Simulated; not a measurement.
**KSrH3 (model cell, started as cubic perovskite with Sr in the octahedra): phonon inputs changed**

Aim: a phonon run on KSrH3 (model cell, started as cubic perovskite with Sr in the octahedra) at the usual settings, then tests of other inputs against it.

Calculated with an electronic-structure code; DFT PBEsol, scalar-relativistic, plane waves, PAW; PAW set soft_1.

The structure was built from a prototype and need not be the compound's stable phase.

### 1. The structure

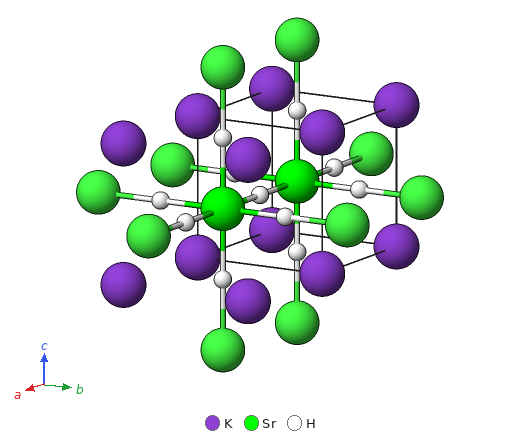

Start, viewed from a free direction; potassium purple, strontium green, hydrogen white. 2×1×1 cells are drawn. Some periodic images of atoms are drawn too.

### 2. Zone-centre response

The cell comes from relaxations at this level that are not shown. The zone centre comes first: it holds the modes that light can see, as far as symmetry allows. The response to a homogeneous field gives the Born charges and the dielectric tensor.

input.yaml reads:

```yaml
crystal:
  lattice:
    - [4.7212170871, 0.0, 0.0]
    - [0.0, 4.7212170871, 0.0]
    - [0.0, 0.0, 4.7212170871]
  atoms:
    - { symbol: K, position: [0.0, 0.0, 0.0] }
    - { symbol: Sr, position: [0.5, 0.5, 0.5] }
    - { symbol: H, position: [0.5, 0.5, 0.0] }
    - { symbol: H, position: [0.5, 0.0, 0.5] }
    - { symbol: H, position: [0.0, 0.5, 0.5] }
kpoints:
  mp_grid: { grid: [4, 4, 4] }
hamiltonian:
  xc: pbesol
  pseudopotentials: { kind: paw, paw: { folder: soft_1 }, xc_functional: pbe }
scf:
  occupations: { method: fixed }
output:
  eigenvalues: true
phonons:
  method: dfpt
  dielectric: true
  rigid_motions: translations
```

Launch:

```
$ dft run input.yaml --threads 4 --pin off --max-ram 16384MiB --backend cpu --events-out ev --progress --plain --runs-dir out
```

Numbers of over 12 decimals in the logs are rounded to 6 here.

The program printed:

```text
Engine: dft, aarch64-unknown-linux-gnu
Pseudopotentials: kind: paw
Pseudopotential: K, paw, valence charge 9, recommended cutoff 420 eV (normal), soft_1/K.paw
Pseudopotential: Sr, paw, valence charge 10, recommended cutoff 420 eV (normal), soft_1/Sr.paw
Pseudopotential: H, paw, valence charge 1, recommended cutoff 420 eV (normal), soft_1/H.paw
Functional definition: PBEsol
  exchange = pbesol_x
  correlation = pbesol_c
Crystal: 5 atoms, lattice volume = 105.235 Å³
Basis set: ecut = 420 eV, 2103 PW (Γ), exchange–correlation on 64×64×64 points (8 copies of the dense FFT grid, shifted against one another)
Bands: 16, of which v1, the nominal top of the filled ones, is band 11 counted from 1 (10 counted from 0)
Symmetry: 48 space group operations
k-points: 30 of 64 (irreducible under 2 space group operations, time reversal used)
Non-local potential: K, projectors of the file, l = 0: 3, l = 1: 2, l = 2: 2
Non-local potential: Sr, projectors of the file, l = 0: 3, l = 1: 2, l = 2: 2
Non-local potential: H, projectors of the file, l = 0: 2, l = 1: 1
PAW form: soft (Blöchl's): semilocal exchange-correlation on the pseudo side does not see the compensation charge
PAW frozen core: K, regenerated for the run's functional, and the local potential with it (the file was generated under x = pbe(κ = 0.804, μ = 0.219515), c = pbe(β = 0.066725))
PAW frozen core: Sr, regenerated for the run's functional, and the local potential with it (the file was generated under x = pbe(κ = 0.804, μ = 0.219515), c = pbe(β = 0.066725))
PAW one-centre angular grid: K, 110 points (default); XC on 64 Gauss nodes
PAW one-centre angular grid: Sr, 110 points (default); XC on 64 Gauss nodes
PAW one-centre angular grid: H, 110 points (default); XC on 64 Gauss nodes
Initial density: superposition of atomic densities (chi_scale 0.1, normalization cell, long waves kept (reshape's long-wave potential 0.01 eV rms))
Initial wavefunctions: pseudopotential atomic-orbital guess
Functional: x = pbesol(κ = 0.804, μ = 0.123457), c = pbesol(β = 0.046)
SCF iter   1: F=—  HF=-5057.807011 eV  |F-HF|=—  |Δ(HF+E_count)|=         —  Δρ=4.70e-2  dr2=3.20e0  ethr=3.10e-3  ⟨swp⟩=5.9  Hψ=2518  notcnv=0  defer=44
preconditioner: auto → Resta (q_TF=auto, 2.102 Å⁻¹)  ε∞=2.1  [insulator: Δε(μ)=3.623 eV  Ē_g=14.570 eV  n_scr=18 (ndim 8)  ℏωp=15.4 eV  f_vac=0.000  ε∞_Penn≈2.1]
SCF iter   2: F=—  HF=-5056.855917 eV  |F-HF|=—  |Δ(HF+E_count)|=   9.51e-1  Δρ=1.70e-2  dr2=5.70e-1  ethr=3.10e-3  ⟨swp⟩=2.4  Hψ=924  notcnv=0  defer=70
SCF iter   3: F=—  HF=-5056.696851 eV  |F-HF|=—  |Δ(HF+E_count)|=   1.59e-1  Δρ=3.70e-3  dr2=1.38e-2  ethr=2.59e-3  ⟨swp⟩=2.8  Hψ=687  notcnv=0  defer=67
SCF iter   4: F=—  HF=-5056.700429 eV  |F-HF|=—  |Δ(HF+E_count)|=   3.58e-3  Δρ=3.98e-4  dr2=3.20e-4  ethr=6.29e-5  ⟨swp⟩=3.5  Hψ=707  notcnv=0  defer=74
SCF iter   5: F=—  HF=-5056.700574 eV  |F-HF|=—  |Δ(HF+E_count)|=   1.45e-4  Δρ=1.01e-4  dr2=6.21e-6  ethr=1.45e-6  ⟨swp⟩=2.6  Hψ=840  notcnv=0  defer=74
SCF iter   6: F=—  HF=-5056.700589 eV  |F-HF|=—  |Δ(HF+E_count)|=   1.45e-5  Δρ=1.78e-5  dr2=2.65e-7  ethr=2.82e-8  ⟨swp⟩=2.0  Hψ=774  notcnv=0  defer=73
SCF iter   7: F=—  HF=-5056.700584 eV  |F-HF|=—  |Δ(HF+E_count)|=   5.12e-6  Δρ=1.91e-6  dr2=5.11e-9  ethr=1.20e-9  ⟨swp⟩=2.1  Hψ=760  notcnv=0  defer=63
SCF iter   8: F=—  HF=-5056.700584 eV  |F-HF|=—  |Δ(HF+E_count)|=   4.40e-9  Δρ=3.72e-7  dr2=1.48e-10  ethr=2.32e-11  ⟨swp⟩=2.2  Hψ=783  notcnv=0  defer=63
SCF iter   9: F=-5056.700584 eV  HF=-5056.700584 eV  |F-HF|=1.82e-12  |Δ(HF+E_count)|=  2.78e-10  Δρ=6.63e-8  dr2=4.52e-12  ethr=1.00e-12  ⟨swp⟩=15.9  Hψ=4247  notcnv=0
SCF 1 converged in 9 iterations: F = -5056.700584 eV  dr2 = 4.52e-12
  greatest PAW one-centre occupation: 0.987 electrons in one spin orbital (limit 2), on the Sr atom at site 1 (counted from 0), in its partial waves of l = 0
DFPT response loops at Γ: preconditioner auto → none (the input reference at scf.mixing.eps_inf says where Resta's filter doesn't serve); β = 0.50; Broyden in place of MSR1
── the response to a field inside a basis, on 4×4×4 k-points: an SCF that follows is theirs, and a resumed run solves both again ──
Bands: 12, of which v1, the nominal top of the filled ones, is band 11 counted from 1 (10 counted from 0)
k-points: 4 of 64
Initial density: handed on by an earlier stage of this run
Initial wavefunctions: pseudopotential atomic-orbital guess (no wavefunctions were taken with the density)
Eigensolver: Dense (4 Hₖ)
SCF iter   1: F=—  HF=-5056.698870 eV  |F-HF|=—  |Δ(HF+E_count)|=         —  Δρ=1.45e-4  dr2=8.11e-6  ethr=1.00e-1
preconditioner: auto → Resta (q_TF=auto, 2.102 Å⁻¹)  ε∞=2.3  [insulator: Δε(μ)=3.144 eV  Ē_g=13.298 eV  n_scr=18 (ndim 8)  ℏωp=15.4 eV  f_vac=0.000  ε∞_Penn≈2.3]
SCF iter   2: F=—  HF=-5056.698872 eV  |F-HF|=—  |Δ(HF+E_count)|=   2.19e-6  Δρ=7.05e-5  dr2=1.97e-6  ethr=3.69e-8
SCF iter   3: F=-5056.698874 eV  HF=-5056.698874 eV  |F-HF|=8.53e-9  |Δ(HF+E_count)|=   1.10e-6  Δρ=5.64e-6  dr2=3.66e-8  ethr=8.95e-9
SCF 1 converged in 3 iterations: F = -5056.698874 eV  dr2 = 3.66e-8
DFPT response loops at Γ: mixed as the last ones told, above
SCF converged after 9 iterations
Free energy (F): -5056.700584 eV
Harris-Foulkes:  -5056.700584 eV  (|F-HF|=1.82e-12)
Internal energy: -5056.700584 eV  (E = F + TS)
E sigma→0 (E₀):  -5056.700584 eV
Fermi energy:    1.761709 eV
--- Per-component energies (eV) ---
  E_band       = -257.269241
  E_kinetic    = 525.715024
  E_local      = -1430.003138  (includes V_loc(G=0)·N_el)
  E_nonlocal   = 249.913889
  E_hartree    = 412.329186
  E_xc         = -332.909073
  E_vxc        = -352.562312  (∫ρ·V_xc dr)
  E_paw        = -3403.635335  (= ΣΔE_a)
  E_vpaw       = -74.988354  (= ΣTr[D̂ρ^β])
  E_aug_tail   = -0.002737  (compensation charges beyond the density's cutoff)
  E_ewald      = -1078.350632
  E_core_change = 0.242233  (= ΣΔE_core)
  E_smearing   = -0.000000  (= −TS)
  E_closure    = -0.000000  (closes the sum)
  Σ components = -5056.700584   (vs F -5056.700584, Δ=0.00e0)
--- Band table (eV; the first three rows and the last of 30) ---
  k-point 0: bands = [... 7 lower, -11.1509, -0.9675, 1.0192, 1.0192, 8.0876, 8.0876, 8.0876, 8.5434, ... 1 higher]
  k-point 1: bands = [... 7 lower, -11.1513, -0.5702, 1.1063, 1.1643, 7.0747, 7.5041, 7.5041, 7.8796, ... 1 higher]
  k-point 2: bands = [... 7 lower, -11.1517, -0.0571, 1.1933, 1.1997, 6.9701, 7.1325, 7.1325, 7.2774, ... 1 higher]
  k-point 29: bands = [... 7 lower, -11.1834, 1.7617, 1.7617, 1.7617, 5.2404, 5.2404, 5.2404, 7.7093, ... 1 higher]
--- Phonons (Γ-DFPT): 4 representative perturbations + reference, on 30 of 64 k-points (Σ response iterations 13) ---
  k mesh reduced under 2 symmetry operations, with k and −k counted as one. Each operation leaves every solved perturbation unchanged. A smaller set is not considered because the run solves the response to a homogeneous field
  ASR residual: 2.018e-4 → 0.000e0 eV/Å²; symmetrization residual: 2.971e-7 eV/Å²
  ASR residual per site (eV/Å²): 5.73e-5 2.02e-4 2.06e-5 2.06e-5 2.06e-5
  Γ frequencies (cm⁻¹): -178.36 -178.36 -178.36 -116.24 -116.24 -116.24 0.00 0.00 0.00 218.03 218.03 218.03 1148.75 1148.75 1148.75
  ε∞ (high-frequency dielectric tensor):
        3.149241    -0.000000     0.000000
       -0.000000     3.149241     0.000000
        0.000000     0.000000     3.149241
  softest optical mode at Γ: -178.36 cm⁻¹; the repairs (sum rule, projections) moved no ω² at Γ by more than (2.60 cm⁻¹)²
  Born effective charges Z* (e; rows j = field, columns β = displacement):
    site 0:
         1.18748   -0.00000    0.00000
         0.00000    1.18748    0.00000
         0.00000    0.00000    1.18748
    site 1:
         1.72314    0.00000   -0.00000
        -0.00000    1.72314    0.00000
         0.00000    0.00000    1.72314
    site 2:
        -0.91111   -0.00000    0.00000
         0.00000   -0.91111    0.00000
         0.00000    0.00000   -1.08839
    site 3:
        -0.91111   -0.00000    0.00000
         0.00000   -1.08839    0.00000
         0.00000    0.00000   -0.91111
    site 4:
        -1.08839   -0.00000    0.00000
         0.00000   -0.91111    0.00000
         0.00000    0.00000   -0.91111
  Z* charge neutrality: 3.437e-3 e pre-enforcement
  solved inside a basis spanned on kpoints, on 4×4×4 k-points, its susceptibility summed on 8×8×8: ε∞ is read to err by 7.7e-3, Z* by 1.2e-2 e (field_mesh: kpoints solves on kpoints); Z* is corrected for what the basis lacks
  optical modes at Γ without the LO–TO term, one row a degenerate level:
      ω (cm⁻¹)  modes    IR ((D/Å)²/amu)
       -178.36      3             0.0000
       -116.24      3            52.6712
        218.03      3            74.8574
       1148.75      3            72.6485
  optical modes at Γ + LO–TO along q̂ = [1.0000, 0.0000, 0.0000]:
      ω (cm⁻¹)  modes    IR ((D/Å)²/amu)
       -178.36      3             0.0000
       -116.24      2            35.1141
         90.60      1             0.4524
        218.03      2            49.9050
        514.08      1            30.9366
       1148.75      2            48.4323
       1229.06      1            35.3367
  optical modes at Γ + LO–TO along q̂ = [0.0000, 1.0000, 0.0000]:
      ω (cm⁻¹)  modes    IR ((D/Å)²/amu)
       -178.36      3             0.0000
       -116.24      2            35.1141
         90.60      1             0.4524
        218.03      2            49.9050
        514.08      1            30.9366
       1148.75      2            48.4323
       1229.06      1            35.3367
  optical modes at Γ + LO–TO along q̂ = [0.0000, 0.0000, 1.0000]:
      ω (cm⁻¹)  modes    IR ((D/Å)²/amu)
       -178.36      3             0.0000
       -116.24      2            35.1141
         90.60      1             0.4524
        218.03      2            49.9050
        514.08      1            30.9366
       1148.75      2            48.4323
       1229.06      1            35.3367
```

Run time: 12 s. Hardware: 4 threads of Arm Neoverse V1, shared host; peak memory 0.53 GiB.

A gap read on the k-mesh alone can miss the band edges.

Numbers from this step:

```yaml
gap_on_the_k_mesh: 2.524 eV
volume_per_atom: 21.05 Å³
sum_rule_residual_before_enforcement: 2.02e-4 eV/Å²
miss_of_the_charge_sum_rule: 0.003437 e
estimated_error_of_the_dielectric_tensor: 0.007736
estimated_error_of_the_born_charges: 0.01212 e
point_group: m-3m
highest_optical_mode_at_the_zone_centre_no_lo_to_term: 1149 cm⁻¹
lowest_optical_zone_centre_mode: -178.4 cm⁻¹
mean_high_frequency_dielectric_constant: 3.149
largest_born_charge_third_of_the_trace: 1.723 e
top_of_the_zone_centre_spectrum_with_the_field: 1229 cm⁻¹
```

Without the LO-TO term. Patterns of degenerate modes are one choice out of their space. Modes at Γ, with each element's share of the kinetic energy (negative means imaginary):

| mode | frequency (cm⁻¹) | symmetry | K % | Sr % | H % |
| --- | --- | --- | --- | --- | --- |
| 1 | -178.4 | T2u | 0 | 0 | 100 |
| 2 | -178.4 | T2u | 0 | 0 | 100 |
| 3 | -178.4 | T2u | 0 | 0 | 100 |
| 4 | -116.2 | T1u | 52 | 15 | 33 |
| 5 | -116.2 | T1u | 52 | 15 | 33 |
| 6 | -116.2 | T1u | 52 | 15 | 33 |
| 7 | 0.0 | acoustic | 30 | 68 | 2 |
| 8 | 0.0 | acoustic | 30 | 68 | 2 |
| 9 | 0.0 | acoustic | 30 | 68 | 2 |
| 10 | 218.0 | T1u | 18 | 17 | 65 |
| 11 | 218.0 | T1u | 18 | 17 | 65 |
| 12 | 218.0 | T1u | 18 | 17 | 65 |
| 13 | 1148.8 | T1u | 0 | 1 | 99 |
| 14 | 1148.8 | T1u | 0 | 1 | 99 |
| 15 | 1148.8 | T1u | 0 | 1 | 99 |

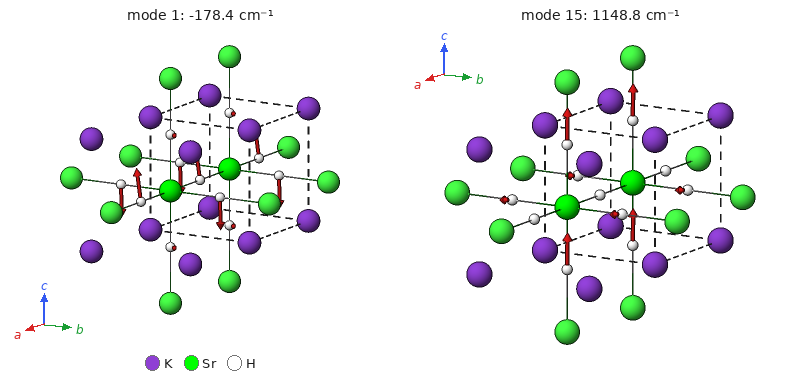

Displacement patterns of modes 1 and 15 at Γ; arrows are exaggerated. 2×1×1 cells are drawn. Some periodic images of atoms are drawn too.

Before it was imposed, the acoustic sum rule was missed by 2.0e-4 eV/Å² and the charge sum rule by 0.0034 e. Small misses are needed for a sound result but don't prove that mesh and cutoff are converged. The lowest optical mode is imaginary, 178.4i cm⁻¹, so the energy falls along it.

### 3. Phonons on a q mesh

Stability and thermal properties need the whole zone. Linear response on a 2×2×2 q mesh gives force constants as far as a supercell of that size would, and the tensors from the zone-centre run are typed in so that the long-range dipole term is interpolated apart.

input.yaml, the sections that differ from step 2:

```yaml
phonons:
  method: dfpt
  qmesh: [2, 2, 2]
  temperatures: { t_max: 1000, t_step: 50 }
  qpath:
    path:
      - [[0.0, 0.0, 0.0], [0.0, 0.5, 0.0], [0.5, 0.5, 0.0], [0.0, 0.0, 0.0], [0.5, 0.5, 0.5], [0.0, 0.5, 0.0]]
      - [[0.5, 0.5, 0.5], [0.5, 0.5, 0.0]]
    npoints: 10
  non_analytic_term:
    high_frequency_dielectric_tensor: [[3.1492, 0.0, 0.0], [0.0, 3.1492, 0.0], [0.0, 0.0, 3.1492]]
    born_effective_charges:
      - { species: K, tensor: [[1.1875, 0.0, 0.0], [0.0, 1.1875, 0.0], [0.0, 0.0, 1.1875]] }
      - { species: Sr, tensor: [[1.7231, 0.0, 0.0], [0.0, 1.7231, 0.0], [0.0, 0.0, 1.7231]] }
      - { species: H, tensor: [[-0.9111, 0.0, 0.0], [0.0, -0.9111, 0.0], [0.0, 0.0, -1.0884]] }
      - { species: H, tensor: [[-0.9111, 0.0, 0.0], [0.0, -1.0884, 0.0], [0.0, 0.0, -0.9111]] }
      - { species: H, tensor: [[-1.0884, 0.0, 0.0], [0.0, -0.9111, 0.0], [0.0, 0.0, -0.9111]] }
    source: "zone-centre run at this cell"
# crystal, kpoints, hamiltonian, scf, output: as in step 2
```

The program printed:

```text
[...]
Crystal: 5 atoms, lattice volume = 105.235 Å³
Basis set: ecut = 420 eV, 2103 PW (Γ), exchange–correlation on 64×64×64 points (8 copies of the dense FFT grid, shifted against one another)
Bands: 16, of which v1, the nominal top of the filled ones, is band 11 counted from 1 (10 counted from 0)
Symmetry: 48 space group operations
k-points: 10 of 64
[...]
SCF iter   1: F=—  HF=-5057.807194 eV  |F-HF|=—  |Δ(HF+E_count)|=         —  Δρ=4.70e-2  dr2=3.20e0  ethr=3.10e-3  ⟨swp⟩=6.1  Hψ=843  notcnv=0  defer=12
[...]
SCF iter   9: F=-5056.700584 eV  HF=-5056.700584 eV  |F-HF|=1.82e-12  |Δ(HF+E_count)|=  2.72e-10  Δρ=6.08e-8  dr2=3.84e-12  ethr=1.00e-12  ⟨swp⟩=15.8  Hψ=1411  notcnv=0
SCF 1 converged in 9 iterations: F = -5056.700584 eV  dr2 = 3.84e-12
[...]
NSCF: frozen V_eff on 10 k-points
[...]
DFPT response loops at q = (0, 0, 0) (fractional): preconditioner auto → none (the input reference at scf.mixing.eps_inf says where Resta's filter doesn't serve); β = 0.50; Broyden in place of MSR1
[...]
SCF converged after 9 iterations
Free energy (F): -5056.700584 eV
[...]
Internal energy: -5056.700584 eV  (E = F + TS)
E sigma→0 (E₀):  -5056.700584 eV
Fermi energy:    1.761709 eV
[...]
--- Band table (eV; the first three rows and the last of 10) ---
  k-point 0: bands = [... 7 lower, -11.1509, -0.9675, 1.0192, 1.0192, 8.0876, 8.0876, 8.0876, 8.5434, ... 1 higher]
  k-point 1: bands = [... 7 lower, -11.1513, -0.5702, 1.1063, 1.1643, 7.0747, 7.5041, 7.5041, 7.8796, ... 1 higher]
  k-point 2: bands = [... 7 lower, -11.1517, -0.0571, 1.1933, 1.1997, 6.9701, 7.1325, 7.1325, 7.2774, ... 1 higher]
  k-point 9: bands = [... 7 lower, -11.1834, 1.7617, 1.7617, 1.7617, 5.2404, 5.2404, 5.2404, 7.7093, ... 1 higher]
--- Phonons (Γ-DFPT): 4 representative perturbations + reference (Σ response iterations 14) ---
  ASR residual: 1.878e-4 → 0.000e0 eV/Å²; symmetrization residual: 3.652e-7 eV/Å²
  ASR residual per site (eV/Å²): 5.03e-5 1.88e-4 1.94e-5 1.94e-5 1.94e-5
[...]
--- Phonons (arbitrary-q DFPT): 4 irreducible q on the 2×2×2 mesh ---
  q = [0.0000, 0.0000, 0.0000] (star 1, of the zone-centre solve; hermiticity 1.29e-7, symmetrization 2.06e-13): -178.36 -178.36 -178.36 -116.24 -116.24 -116.24 -0.00 -0.00 -0.00 218.03 218.03 218.03 1148.75 1148.75 1148.75
  q = [0.0000, 0.0000, -0.5000] (star 3, 9 solved perturbations in 216 linear systems a pass and spin channel, the states on 27 of 64 k-point pairs; hermiticity 1.06e-7, symmetrization 2.22e-9): -109.31 -109.31 -55.65 -55.65 95.81 116.67 123.08 123.08 159.26 240.98 240.98 549.14 1147.81 1147.81 1264.10
[...]
sum rule: each row above includes the acoustic sum rule's correction from the zone centre's row sums; it moved no ω² by more than (2.29 cm⁻¹)²
  mesh force constants: q→R imaginary residual 8.07e-18; ASR residual 1.878e-4 → 0.000e0 eV/Å²; symmetrization residual 3.553e-15 eV/Å²
  interpolated dispersion: 63 rows × 15 modes
  density of states and harmonic sums: on the 14×14×14 q-mesh, interpolated from the force constants of a 2×2×2 supercell (with the dipole–dipole term of supplied tensors)
  largest difference from the sums on the solved wave vectors: F 4.00e-2 eV, S 6.19e-5 and C_V 3.22e-5 eV/K
  zero-point energy: 0.328098 eV/cell   skipped modes (ω ≤ 0): 564, of them read as no rigid motion or as one in doubt: 561 (4.667e0 modes/cell left out, lowest -353.77 cm⁻¹)   left out of the sums: 3.11e-1 of the cell's modes: C_V's classical limit lies that fraction below 3 k_B per atom; for a crystal, a wire or a layer, F and S can be off by more, and a phonons.interpolated_qmesh denser along its periods is the remedy for the sampling
```

It took 28 s on 4 threads; peak memory 0.52 GiB.

Numbers from this step:

```
sum-rule residual before enforcement                    : 1.88e-4 eV/Å²
lowest frequency on the path                            : -353.8 cm⁻¹
highest frequency on the path or at a solved wavevector : 1303 cm⁻¹
lowest mode on the q mesh (acoustic modes at Γ apart)   : -353.8 cm⁻¹
```

Frequencies (cm⁻¹) solved at each irreducible wavevector; negative means imaginary. Frequencies by wavevector, by row:

| q in reciprocal lattice units | star | mode 1 | mode 2 | mode 3 | mode 4 | mode 13 | mode 14 | mode 15 |
| --- | --- | --- | --- | --- | --- | --- | --- | --- |
| 0 0 0 | 1 | -178.4 | -178.4 | -178.4 | -116.2 | 1149 | 1149 | 1149 |
| 0 0 -0.5 | 3 | -109.3 | -109.3 | -55.6 | -55.6 | 1148 | 1148 | 1264 |
| 0 -0.5 -0.5 | 3 | -345.5 | -96.9 | -96.9 | 41.4 | 1147 | 1189 | 1287 |
| -0.5 -0.5 -0.5 | 1 | -353.8 | -353.8 | -353.8 | -52 | 1189 | 1189 | 1303 |

Symmetry leaves 4 wavevectors to solve. The lowest mode among them, the acoustic zeros apart, lies at q = (-0.5, -0.5, -0.5) and is imaginary, 353.8i cm⁻¹, so the energy falls along it.

### 4. Test: finite displacements in the unit cell alone

The change under test: finite displacements in the unit cell alone. Against the base run the input also has no typed dielectric and Born tensors and a cap on SCF iterations.

This step: DFT PBEsol, scalar-relativistic, plane waves, PAW.

input.yaml, the sections that differ from step 3:

```yaml
scf:
  occupations: { method: fixed }
  max_iter: 100
phonons:
  method: fd
# crystal, kpoints, hamiltonian, output: as in step 3
```

The program printed:

```text
Error: invalid value for `phonons.supercell`: required by the finite-displacement method on a deck with neither qmesh nor qpoints — the diagonal repeat sets the real-space truncation of the force constants; set supercell: [n1, n2, n3], or qmesh: [n1, n2, n3] to solve the wavevectors of that mesh each in its own smallest supercell, or method: dfpt for the supercell-free response
```

The job ended after 0.03 s (4 threads; peak memory 0.033 GiB).

The input was rejected at the start.

The program's message: “Error: invalid value for `phonons.supercell`: required by the finite-displacement method on a deck with neither qmesh nor qpoints — the diagonal repeat sets the real-space truncation of the force cons …”

The fault put into the input: finite displacements without a supercell.

(Continued in part 2 of 2.)

[Logs are printed without paths, hosts, clocks, repeated set-up lines and the standing remarks that a program may print on its own settings, such as how far it seeks lower states.]

[Hosts, paths, dates, database ids (printed as entryN), source tags and the programs' standing remarks are cut or masked in the printed files.]
